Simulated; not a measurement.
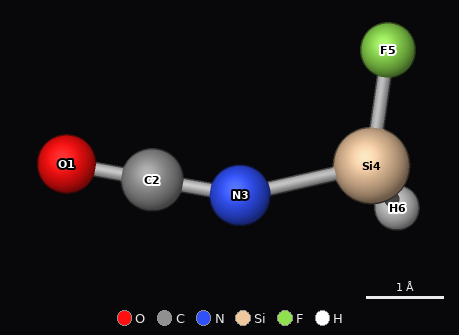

CHFNOSi (multiplicity 2) (coarse preliminary run), before the relaxation. The picture is a ball-and-stick view, seen at a tilt.

The start comes from a force field.

Method: UKS PBE-D4/def2-SVP.

The input:
```yaml
crystal:
  periodic: [false, false, false]
  atoms:
    - {symbol: O, position_ang: [-1.230300, 1.435600, 1.867200]}
    - {symbol: C, position_ang: [-0.926500, 0.679000, 1.070200]}
    - {symbol: N, position_ang: [-0.610300, -0.113700, 0.276200]}
    - {symbol: Si, position_ang: [0.517700, -0.953800, -0.819200]}
    - {symbol: F, position_ang: [1.951100, -0.827800, -0.303900]}
    - {symbol: H, position_ang: [0.340300, -0.283300, -2.136700]}
basis:
  gaussian: {orbitals: def2-SVP}
magnetization: {spin_polarized: true, initial_magnetization: 1}
hamiltonian: {xc: pbe, dispersion: d4}
relax: {f_tol: 0.03, max_steps: 200}
```

Run as
```bash
dft run in.yaml --threads 4 --pin off --events-out ev --progress --plain --max-ram 10444MiB
```

**What does the optimiser find from here?**

The atom that moves furthest after the best rigid fit is N3 (0.47 Å). Largest moves by element: N 0.47 Å, O 0.35 Å, F 0.20 Å, H 0.19 Å, C 0.10 Å, Si 0.08 Å. Some distances before and after: Si4–F5 1.528 → 1.640 Å, N3–Si4 1.783 → 1.725 Å, C2–N3 1.166 → 1.215 Å, O1–C2 1.140 → 1.180 Å. Among the angles between lasting bonds that change: C2–N3–Si4 155.6° → 161.4°, F5–Si4–H6 111.9° → 108.0°, N3–Si4–H6 104.8° → 107.3°. After 12 accepted moves (17 points after the start) the energy has fallen by 13.5 kcal/mol. The largest force component goes from 5.3 to 0.023 eV/Å. The line search rejected the trial steps at points 5, 8, 11, 12, 16 of the run, counted from 0. The forces were under the threshold at step 13 (counted from 0), but the run went on from there. Cost: 19 s on 4 threads of Arm Neoverse V2, on a shared host.

The structure at the end:

```xyz
6

O    -1.5223    1.2903    2.0044
C    -0.9274    0.7610    1.1342
N    -0.3177    0.2499    0.2154
Si    0.4466   -0.9310   -0.7838
F     2.0416   -0.9753   -0.4041
H     0.3213   -0.4588   -2.2122
```

The end point in the same view:

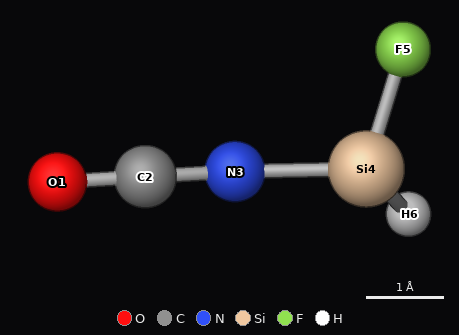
